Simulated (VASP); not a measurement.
## CdTe (F-43m): a series in a change of volume

Strain engineering needs slopes: what does a change of volume do to the lattice and the band edges of CdTe?

Main program and level: VASP 6.6.1; LDA; plane waves and PAW (Cd, Te), in the first sound run; inputs show where later runs differ.

## Step 1: Set-up

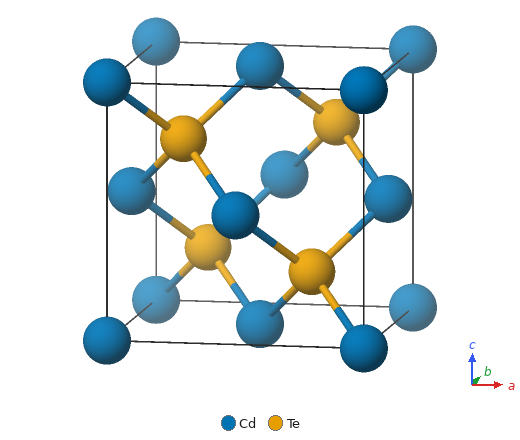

The starting structure, seen slightly off an axis (cadmium blue, tellurium orange). This picture shows the conventional cell, with its axes. Bonds to atoms that aren't drawn are left out. Some periodic images of atoms are drawn too.

As a file:

```xyz
2
Lattice="0.0000 3.2405 3.2405 3.2405 0.0000 3.2405 3.2405 3.2405 0.0000" Properties=species:S:1:pos:R:3 pbc="T T T"
Cd    0.0000    0.0000    0.0000
Te    1.6202    1.6202    1.6202
```

## Step 2: Relax the crystal, LDA

The series starts from the cell that this level prefers, so that zero strain is near zero stress.

This step took 2 runs in a row; the last is shown.

Level: LDA; plane waves and PAW (Cd, Te).

Contents of INCAR:

```
SYSTEM = CdTe
PREC = Accurate
ENCUT = 450
EDIFF = 1E-07
NELM = 120
ISMEAR = 0
SIGMA = 0.02
LREAL = .FALSE.
ALGO = Normal
GGA = CA
NBANDS = 15
LASPH = .TRUE.
LORBIT = 11
LWAVE = .FALSE.
LCHARG = .FALSE.
KPAR = 16
IBRION = 2
NSW = 40
ISIF = 3
EDIFFG = -0.005
POTIM = 0.4
```

Contents of POSCAR:

```
CdTe
1.0
    0.0000000000      3.2089821091      3.2089821091
    3.2089821091      0.0000000000      3.2089821091
    3.2089821091      3.2089821091      0.0000000000
Cd Te
1 1
Direct
    0.0000000000      0.0000000000      0.0000000000
    0.2500000000      0.2500000000      0.2500000000
```

Contents of KPOINTS:

```
Automatic mesh
0
Gamma
8 8 8
0 0 0
```

The projector-augmented-wave data sets are Cd and Te (LDA family, release 64).

Started as:

```
$ mpirun -np 16 vasp_std
```

The log of the run:

```text
[banner, memory and clock lines left out]
running   16 mpi-ranks, on    1 nodes
[...]
|                                                                             |
|           W    W    AA    RRRRR   N    N  II  N    N   GGGG   !!!           |
|           W    W   A  A   R    R  NN   N  II  NN   N  G    G  !!!           |
|           W    W  A    A  R    R  N N  N  II  N N  N  G       !!!           |
|           W WW W  AAAAAA  RRRRR   N  N N  II  N  N N  G  GGG   !            |
|           WW  WW  A    A  R   R   N   NN  II  N   NN  G    G                |
|           W    W  A    A  R    R  N    N  II  N    N   GGGG   !!!           |
|                                                                             |
|     For optimal performance we recommend to set                             |
|       NCORE = 2 up to number-of-cores-per-socket                            |
|     NCORE specifies how many cores store one orbital (NPAR=cpu/NCORE).      |
|     This setting can greatly improve the performance of VASP for DFT.       |
[...]
DAV:   4    -0.629292908154E+01   -0.35194E-01   -0.35191E-01  1298   0.418E+00
[...]
DAV:  11    -0.605062394989E+01   -0.39073E-05   -0.20771E-05  1089   0.409E-02    0.319E-02
DAV:  12    -0.605062297955E+01    0.97034E-06   -0.21116E-06   998   0.121E-02    0.158E-02
DAV:  13    -0.605062291535E+01    0.64203E-07   -0.55036E-07  1017   0.340E-03
   1 F= -.60506229E+01 E0= -.60506229E+01  d E =-.605062E+01
[...]
N       E                     dE             d eps       ncg     rms          rms(c)
DAV:   1    -0.605075524936E+01   -0.13227E-03   -0.24533E-03  1038   0.600E-01    0.856E-02
DAV:   2    -0.605063910093E+01    0.11615E-03   -0.29544E-04  1003   0.256E-01    0.277E-02
DAV:   3    -0.605062797634E+01    0.11125E-04   -0.24067E-05  1017   0.491E-02    0.231E-02
DAV:   4    -0.605062611640E+01    0.18599E-05   -0.28907E-06   989   0.124E-02    0.382E-03
DAV:   5    -0.605062602084E+01    0.95560E-07   -0.28256E-07   946   0.684E-03
   2 F= -.60506260E+01 E0= -.60506260E+01  d E =-.310550E-05
 trial-energy change:   -0.000003  1 .order   -0.000004   -0.000013    0.000004
 step:   0.6571(harm=  0.7447)  dis= 0.00000  next Energy=    -6.050627 (dE=-0.391E-05)
 reached required accuracy - stopping structural energy minimisation
```

The job ended after 4 s (16 MPI ranks of Intel Xeon 6975P-C (Granite Rapids), shared host; peak memory 3 GiB; 55 s of CPU time).

The logs omit lines about the potential files and the build; timing stands in the text.

OUTCAR, selected parts (step 2):

```text
  Total        0.0051086      0.0051086      0.0051086      0.0000000     -0.0000000     -0.0000000
  in kB        0.1239534      0.1239534      0.1239534      0.0000000     -0.0000000     -0.0000000
  external PRESSURE =       0.1239534 kB  Pullay stress =       0.0000000 kB

 POSITION                                       TOTAL-FORCE (eV/Angst)
 -----------------------------------------------------------------------------------
      0.00000      0.00000      0.00000         0.000000     -0.000000     -0.000000
      1.60403      1.60403      1.60403        -0.000000      0.000000      0.000000
 -----------------------------------------------------------------------------------
    total drift:                                0.000000      0.000000      0.000000

  FREE ENERGIE OF THE ION-ELECTRON SYSTEM (eV)
  ---------------------------------------------------
  free  energy   TOTEN  =        -6.0506260208 eV

  energy  without entropy=       -6.0506260208  energy(sigma->0) =       -6.05062602

 reached required accuracy - stopping structural energy minimisation

[... 3 further parts left out ...]
[key lines of the parts left out:]
E-fermi :   2.5537
```

Read from the output:

* energy(sigma→0) of the program: -6.0506 eV
* stress, compression positive: xx, yy, zz 0.01, 0.01, 0.01 GPa
* volume: 66.032 Å³
* ionic steps: 2

## Step 3: Relax at fixed volume, LDA

One member in full: the volume is scaled by 1.045, and the cell is held.

Level: LDA; plane waves and PAW (Cd, Te).

Changes to INCAR since step 2:

```diff
@@ -15,7 +15,8 @@
 LCHARG = .FALSE.
-KPAR = 16
+KPAR = 4
 IBRION = 2
 NSW = 40
-ISIF = 3
-EDIFFG = -0.005
+ISIF = 2
+EDIFFG = -0.004
 POTIM = 0.4
+MAXMIX = 40
```

Contents of POSCAR:

```
CdTe
1.0
    0.0000000000      3.2554758886      3.2554758886
    3.2554758886      0.0000000000      3.2554758886
    3.2554758886      3.2554758886      0.0000000000
Cd Te
1 1
Direct
    0.0000000000      0.0000000000      0.0000000000
    0.2500000000      0.2500000000      0.2500000000
```

KPOINTS is that of step 2.

Started as:

```
$ mpirun -np 4 vasp_std
```

The log of the run:

```text
[banner, memory and clock lines left out]
running    4 mpi-ranks, on    1 nodes
[...]
LDA part: xc-table for (Slater(with rela. corr.)+CA(PZ))
 , standard interpolation
 POSCAR, INCAR and KPOINTS ok, starting setup
[...]
entering main loop
       N       E                     dE             d eps       ncg     rms          rms(c)
DAV:   1     0.929085309305E+02    0.92909E+02   -0.76528E+03   878   0.924E+02
DAV:   2    -0.271333752211E+01   -0.95622E+02   -0.91308E+02  1010   0.240E+02
DAV:   3    -0.624134344854E+01   -0.35280E+01   -0.35206E+01  1052   0.479E+01
DAV:   4    -0.627713117505E+01   -0.35788E-01   -0.35786E-01  1368   0.419E+00
[...]
DAV:  11    -0.603484658114E+01   -0.43437E-05   -0.17831E-05  1108   0.326E-02    0.290E-02
DAV:  12    -0.603484573988E+01    0.84125E-06   -0.17693E-06   998   0.926E-03    0.150E-02
DAV:  13    -0.603484570403E+01    0.35855E-07   -0.39190E-07  1052   0.278E-03
   1 F= -.60348457E+01 E0= -.60348457E+01  d E =-.603485E+01
[...]
reached required accuracy - stopping structural energy minimisation
```

It took 3.4 s on 4 MPI ranks; peak memory 0.63 GiB; 12 s of CPU time.

OUTCAR, selected parts (step 3):

```text
  Total       -0.7916371     -0.7916371     -0.7916371      0.0000000     -0.0000000      0.0000000
  in kB      -18.3807515    -18.3807515    -18.3807515      0.0000000     -0.0000000      0.0000000
  external PRESSURE =     -18.3807515 kB  Pullay stress =       0.0000000 kB

 POSITION                                       TOTAL-FORCE (eV/Angst)
 -----------------------------------------------------------------------------------
      0.00000      0.00000      0.00000        -0.000000      0.000000      0.000000
      1.62774      1.62774      1.62774         0.000000     -0.000000     -0.000000
 -----------------------------------------------------------------------------------
    total drift:                               -0.000000     -0.000000     -0.000000

  FREE ENERGIE OF THE ION-ELECTRON SYSTEM (eV)
  ---------------------------------------------------
  free  energy   TOTEN  =        -6.0348457040 eV

  energy  without entropy=       -6.0348457040  energy(sigma->0) =       -6.03484570

[... 2 parts as in an earlier step ...]

[... 2 further parts left out ...]
[key lines of the parts left out:]
E-fermi :   2.1724
```

This run gave:

| Property | Result |
| --- | --- |
| energy(sigma→0) of the program | -6.0348 eV |
| stress, compression positive | xx, yy, zz -1.84, -1.84, -1.84 GPa |
| ionic steps | 1 |

## Step 4: Band edges, TB-mBJ with spin-orbit coupling

Short lines in KPOINTS_OPT sample the zone centre along and across the axis, for masses, and the other valleys.

Level: TB-mBJ, spin-orbit coupling; plane waves and PAW (Cd, Te).

Contents of INCAR:

```
SYSTEM = CdTe
PREC = Accurate
ENCUT = 450
EDIFF = 1E-06
NELM = 150
ISMEAR = 0
SIGMA = 0.02
LREAL = .FALSE.
ALGO = Normal
METAGGA = MBJ
LASPH = .TRUE.
LNONCOLLINEAR = .TRUE.
MAGMOM = 0 0 0 0 0 0
NBANDS = 28
GGA_COMPAT = .FALSE.
LSORBIT = .TRUE.
LWAVE = .FALSE.
LCHARG = .FALSE.
KPAR = 4
```

POSCAR is that of step 3.

Contents of KPOINTS:

```
Automatic mesh
0
Gamma
7 7 7
0 0 0
```

Contents of KPOINTS_OPT:

```
Line mode
6
Line-mode
Reciprocal
  0.00000000   0.00000000   0.00000000
  0.02590625   0.02590625   0.00000000

  0.00000000   0.00000000   0.00000000
 -0.00000000  -0.02590625  -0.02590625

  0.31000000   0.31000000   0.00000000
  0.50000000   0.50000000   0.00000000

  0.00000000   0.31000000   0.31000000
  0.00000000   0.50000000   0.50000000

  0.45000000   0.45000000   0.45000000
  0.50000000   0.50000000   0.50000000

  0.45000000   0.00000000   0.00000000
  0.50000000   0.00000000   0.00000000

  0.42500000   0.42500000   0.00000000
  0.42500000   0.45090625   0.02590625

  0.50000000   0.50000000   0.50000000
  0.48168151   0.51831849   0.50000000
```

Started as:

```
$ mpirun -np 4 vasp_ncl
```

The log of the run:

```text
[banner, memory and clock lines left out]
running    4 mpi-ranks, on    1 nodes
[...]
|                                                                             |
|               ----> ADVICE to this user running VASP <----                  |
|                                                                             |
|     You enforced a specific xc type in the INCAR file but a different       |
|     [... a line on the potential file left out ...]
|     I HOPE YOU KNOW WHAT YOU ARE DOING!                                     |
|                                                                             |

 LDA part: xc-table for (None), standard interpolation
 POSCAR, INCAR and KPOINTS ok, starting setup
[...]
entering main loop
       N       E                     dE             d eps       ncg     rms          rms(c)
DAV:   1    -0.468423767169E+02   -0.46842E+02   -0.74593E+03  1688   0.992E+02
DAV:   2    -0.152075839167E+03   -0.10523E+03   -0.10179E+03  1832   0.268E+02
DAV:   3    -0.156897575007E+03   -0.48217E+01   -0.47938E+01  1980   0.581E+01
DAV:   4    -0.156952036331E+03   -0.54461E-01   -0.54440E-01  1972   0.551E+00
[...]
DAV:  41    -0.155598630614E+03    0.51659E-05   -0.12806E-11   864   0.222E-05    0.710E-06
DAV:  42    -0.155598627077E+03    0.35365E-05   -0.71891E-12   864   0.167E-05    0.443E-06
DAV:  43    -0.155598626115E+03    0.96259E-06   -0.41274E-12   864   0.959E-06
   1 F= -.15559863E+03 E0= -.15559863E+03  d E =-.566744E-11  mag=     0.0000    -0.0000    -0.0000
 Start KPOINTS_OPT (optional k-point list driver)
k-point batch [1-30\48]
       N       E                     dE             ncg
DAV:   1     0.134520009483E+04   -0.63843E+04     1712
DAV:   2    -0.184570126216E+04   -0.31909E+04     1920
DAV:   3    -0.198816520506E+04   -0.14246E+03     1912
DAV:   4    -0.198985428833E+04   -0.16891E+01     2144
DAV:   5    -0.198987813306E+04   -0.23845E-01     1924
DAV:   6    -0.198987892895E+04   -0.79590E-03     2116
DAV:   7    -0.198987895724E+04   -0.28282E-04     1904
DAV:   8    -0.198987895848E+04   -0.12439E-05     1484
DAV:   9    -0.198987895855E+04   -0.66954E-07     1184
k-point batch [31-48\48]
       N       E                     dE             ncg
DAV:   1     0.585101164864E+04   -0.69939E+04     1016
DAV:   2     0.395091066802E+04   -0.19001E+04     1100
DAV:   3     0.386632743412E+04   -0.84583E+02     1208
DAV:   4     0.386546988476E+04   -0.85755E+00     1288
DAV:   5     0.386545460289E+04   -0.15282E-01     1180
DAV:   6     0.386545408788E+04   -0.51501E-03     1236
DAV:   7     0.386545406660E+04   -0.21281E-04     1144
DAV:   8     0.386545406567E+04   -0.93198E-06      904
```

Wall time 2 min (4 MPI ranks); peak memory 1.8 GiB.

Parts of OUTCAR (step 4):

```text
  LATTYP: Found a face centered cubic cell.
 ALAT       =     6.5109517772

 Subroutine GETGRP returns: Found 24 space group operations
 (whereof 24 operations were pure point group operations)

The static configuration has the point symmetry T_d .

 Found     30 irreducible k-points:

   k-points           NKPTS =     30   k-points in BZ     NKDIM =     30   number of bands    NBANDS=     28

   dimension x,y,z NGX =    32 NGY =   32 NGZ =   32
   dimension x,y,z NGXF=    64 NGYF=   64 NGZF=   64

   ENCUT  =  450.0 eV  33.07 Ry    5.75 a.u.   7.96  7.96  7.96*2*pi/ulx,y,z

   NELECT =      18.0000    total number of electrons

 E-fermi :   2.7452

 k-point     1 :       0.0000    0.0000    0.0000
  band No.  band energies     occupation
    ...
     14       1.8502      1.00000
     15       2.6646      1.00000
     16       2.6646      1.00000
     17       2.6646      1.00000
     18       2.6646      1.00000
     19       4.1818      0.00000
     20       4.1818      0.00000
     21       7.3857      0.00000
     22       7.3857      0.00000
     23       7.6740      0.00000
    ...

 k-point     2 :       0.1429    0.0000    0.0000
  band No.  band energies     occupation
    ...
     14       1.1445      1.00000
     15       2.0740      1.00000
     16       2.0740      1.00000
     17       2.5036      1.00000
     18       2.5181      1.00000
     19       4.9464      0.00000
     20       4.9464      0.00000
     21       7.6041      0.00000
     22       7.6041      0.00000
     23       7.7782      0.00000
    ...

  Total      -14.7635899    -14.7635899    -14.7635899      0.0000000      0.0000000      0.0000000
  in kB     -342.7907625   -342.7907625   -342.7907625      0.0000000      0.0000000      0.0000000
  external PRESSURE =    -342.7907625 kB  Pullay stress =       0.0000000 kB

 POSITION                                       TOTAL-FORCE (eV/Angst)
 -----------------------------------------------------------------------------------
      0.00000      0.00000      0.00000        -0.000000     -0.000000     -0.000000
      1.62774      1.62774      1.62774         0.000000      0.000000      0.000000
 -----------------------------------------------------------------------------------
    total drift:                                0.000000      0.000000      0.000000

  FREE ENERGIE OF THE ION-ELECTRON SYSTEM (eV)
  ---------------------------------------------------
  free  energy   TOTEN  =      -155.5986261149 eV

  energy  without entropy=     -155.5986261149  energy(sigma->0) =     -155.59862611

 Spin-Orbit-Coupling matrix elements
 Ion:    1  E_soc:     -0.0569222
 Ion:    2  E_soc:     -0.1882839

[... 1 part as in an earlier step ...]

[... 7 further parts left out ...]
```

## Step 5: Band edges, r2SCAN

Short lines in KPOINTS_OPT sample the zone centre along and across the axis, for masses, and the other valleys.

Level: r2SCAN; plane waves and PAW (Cd, Te).

Contents of INCAR:

```
SYSTEM = CdTe
PREC = Accurate
ENCUT = 450
EDIFF = 1E-06
NELM = 100
ISMEAR = 0
SIGMA = 0.02
LREAL = .FALSE.
ALGO = Normal
METAGGA = R2SCAN
LASPH = .TRUE.
NBANDS = 14
LWAVE = .FALSE.
LCHARG = .FALSE.
KPAR = 4
```

POSCAR is that of step 4.

KPOINTS is that of step 4.

KPOINTS_OPT is that of step 4.

Started as:

```
$ mpirun -np 4 vasp_std
```

The log of the run:

```text
[banner, memory and clock lines left out]
running    4 mpi-ranks, on    1 nodes
[...]
[... a notice as in an earlier step ...]

 LDA part: xc-table for (None), standard interpolation
 POSCAR, INCAR and KPOINTS ok, starting setup
[...]
entering main loop
       N       E                     dE             d eps       ncg     rms          rms(c)
DAV:   1    -0.691540311850E+03   -0.69154E+03   -0.79662E+03   560   0.102E+03
DAV:   2    -0.791416839749E+03   -0.99877E+02   -0.95481E+02   632   0.259E+02
DAV:   3    -0.795179231722E+03   -0.37624E+01   -0.37551E+01   698   0.533E+01
DAV:   4    -0.795209569706E+03   -0.30338E-01   -0.30336E-01   764   0.428E+00
[...]
DAV:  12    -0.790728907673E+03   -0.53678E-05   -0.49110E-05   608   0.937E-02    0.272E-02
DAV:  13    -0.790728910450E+03   -0.27767E-05   -0.92498E-06   596   0.274E-02    0.587E-03
DAV:  14    -0.790728910623E+03   -0.17378E-06   -0.85370E-07   388   0.139E-02
   1 F= -.79072891E+03 E0= -.79072891E+03  d E =-.847063E-15
 Start KPOINTS_OPT (optional k-point list driver)
k-point batch [1-20\48]
       N       E                     dE             ncg
DAV:   1     0.624175468741E+03   -0.32499E+04      568
DAV:   2    -0.140879836598E+04   -0.20330E+04      674
DAV:   3    -0.148936997662E+04   -0.80572E+02      662
DAV:   4    -0.149002521497E+04   -0.65524E+00      778
DAV:   5    -0.149002873417E+04   -0.35192E-02      652
DAV:   6    -0.149002879076E+04   -0.56588E-04      780
DAV:   7    -0.149002879111E+04   -0.34823E-06      494
[...]
k-point batch [41-48\48]
       N       E                     dE             ncg
DAV:   1     0.568445218359E+04   -0.34629E+04      232
DAV:   2     0.485937315596E+04   -0.82508E+03      272
DAV:   3     0.482932099471E+04   -0.30052E+02      278
DAV:   4     0.482910019548E+04   -0.22080E+00      330
DAV:   5     0.482909975597E+04   -0.43951E-03      278
DAV:   6     0.482909974820E+04   -0.77678E-05      320
DAV:   7     0.482909974811E+04   -0.86212E-07      216
```

Run time: 15 s. Hardware: 4 MPI ranks; peak memory 0.77 GiB; 59 s of CPU time.

From OUTCAR (step 5):

```text
  Total        0.3317999      0.3317999      0.3317999     -0.0000000     -0.0000000     -0.0000000
  in kB        7.7039490      7.7039490      7.7039490     -0.0000000     -0.0000000     -0.0000000
  external PRESSURE =       7.7039490 kB  Pullay stress =       0.0000000 kB

 POSITION                                       TOTAL-FORCE (eV/Angst)
 -----------------------------------------------------------------------------------
      0.00000      0.00000      0.00000         0.000000      0.000000      0.000000
      1.62774      1.62774      1.62774        -0.000000     -0.000000     -0.000000
 -----------------------------------------------------------------------------------
    total drift:                               -0.000002     -0.000002     -0.000002

  FREE ENERGIE OF THE ION-ELECTRON SYSTEM (eV)
  ---------------------------------------------------
  free  energy   TOTEN  =      -790.7289106234 eV

  energy  without entropy=     -790.7289106234  energy(sigma->0) =     -790.72891062

[... 1 part as in an earlier step ...]

[... 2 further parts left out ...]
[key lines of the parts left out:]
E-fermi :   2.1714
```

This run gave:

| Quantity | Value |
| --- | --- |
| energy(sigma→0) of the program | -790.7289 eV |
| stress, compression positive | xx, yy, zz 0.77, 0.77, 0.77 GPa |

The run ends at a pressure of 0.77 GPa.

(Part 1 of 2 ends here.)

[Lines on the potential files, build, host, timing and source positions are cut from VASP's logs without a mark.]

[Logs are printed without paths, hosts, clocks, repeated set-up lines and the standing remarks that a program may print on its own settings, such as how far it seeks lower states.]

[Hosts, paths, dates, database ids (printed as entryN), source tags and the programs' standing remarks are cut or masked in the printed files.]

[In band tables of VASP the shares of atoms and orbitals are scaled to a sum of 1 inside the atoms' spheres.]
